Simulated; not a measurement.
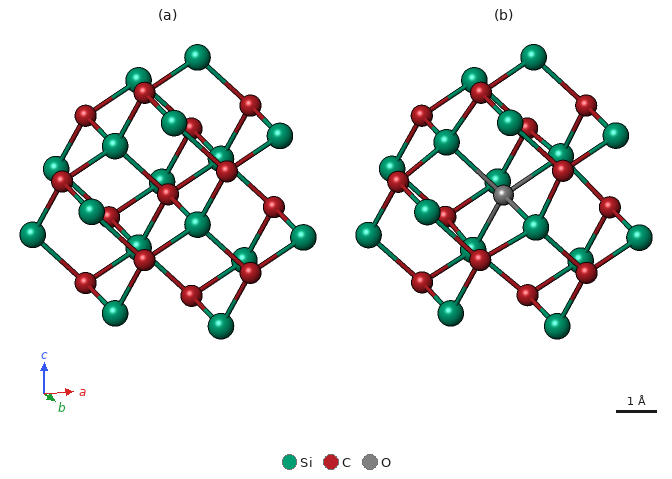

Left: perfect SiC. Right: the same region with one point defect, after relaxing the atoms in a supercell of 64 sites. The picture is a ball-and-stick view of the atoms within 3.8 Å of one point, seen from a free direction.

The calculation used DFT, PBEsol, PAW, plane waves. Settings: plane-wave cutoff 420 eV; k-point mesh 1 × 1 × 1; mesh shifted by (0.25, 0.25, 0.25); no spin polarisation. Fermi-Dirac smearing of 0.01 eV. The axes drawn are those of the host's conventional cell.

**What kind of defect was made?**

A carbon atom is replaced by oxygen.

The charge state of the cell is 0.

**What does the relaxation do around it?**

In the host the C atom has 4 Si at 1.89 Å; the O atom ends with 4 Si at 1.93 to 2.08 Å. Of the host's atoms, a silicon atom moves furthest from its site, by 0.16 Å.

Time and hardware: the PBEsol relaxation behind this (64 atoms in its input) needed 22 s of wall time on 7 threads of Arm Neoverse V2. The machine was shared with other jobs. The program was a development build.
